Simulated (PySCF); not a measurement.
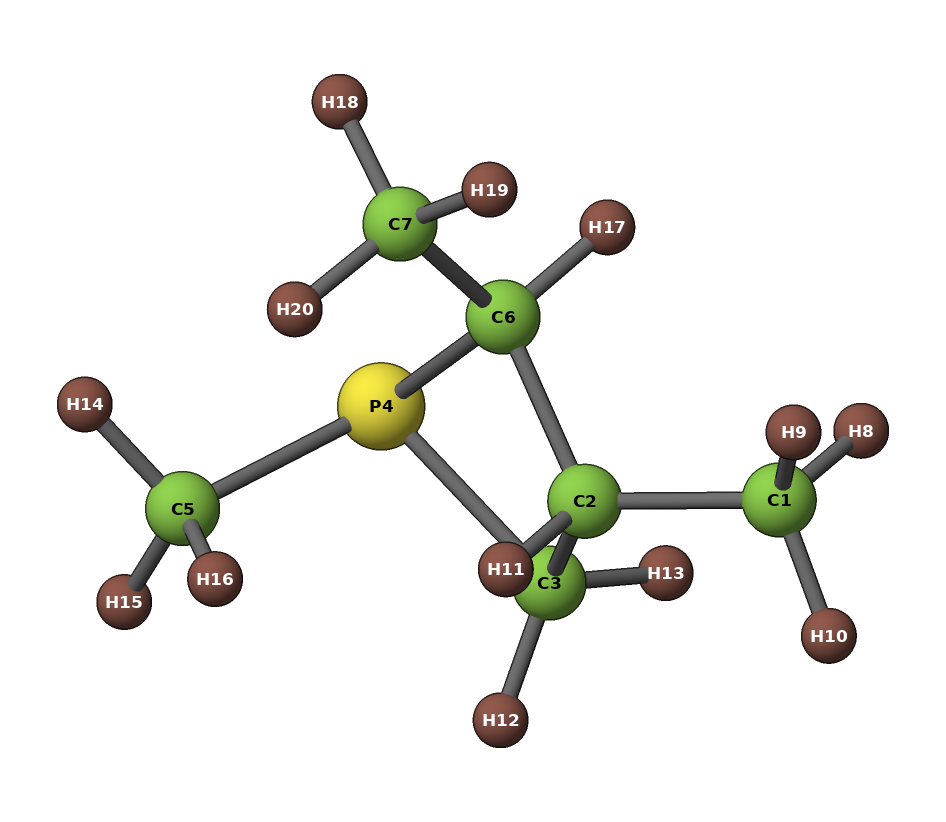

The questions are on IAO charges. Computed geometry: GFN2-xTB optimisation. No frequency run is at hand to confirm it as a minimum. Method: PBE0/pcSseg-1, gas phase (PySCF 2.14.0).

Which atom carries the highest charge (most positive or least negative)?

P4 (0.44 e).

And the lowest?

C5 (−0.61 e).

List the IAO charges.

| atom | value (e) |
| --- | --- |
| C1 | −0.42 |
| C2 | −0.10 |
| C3 | −0.44 |
| P4 | 0.44 |
| C5 | −0.61 |
| C6 | −0.27 |
| C7 | −0.42 |
| H8 | 0.13 |
| H9 | 0.14 |
| H10 | 0.14 |
| H11 | 0.12 |
| H12 | 0.14 |
| H13 | 0.14 |
| H14 | 0.15 |
| H15 | 0.16 |
| H16 | 0.14 |
| H17 | 0.13 |
| H18 | 0.14 |
| H19 | 0.14 |
| H20 | 0.13 |

The geometry is semi-empirical. Around P such bond lengths and angles can be off by a tenth of an ångström or more and by several degrees, and values that hang on the shape move with them.

Time and hardware: the PBE0/pcSseg-1 NMR shielding run behind this (20 atoms in its input) took 28 s (wall time) on one thread (processor not recorded).
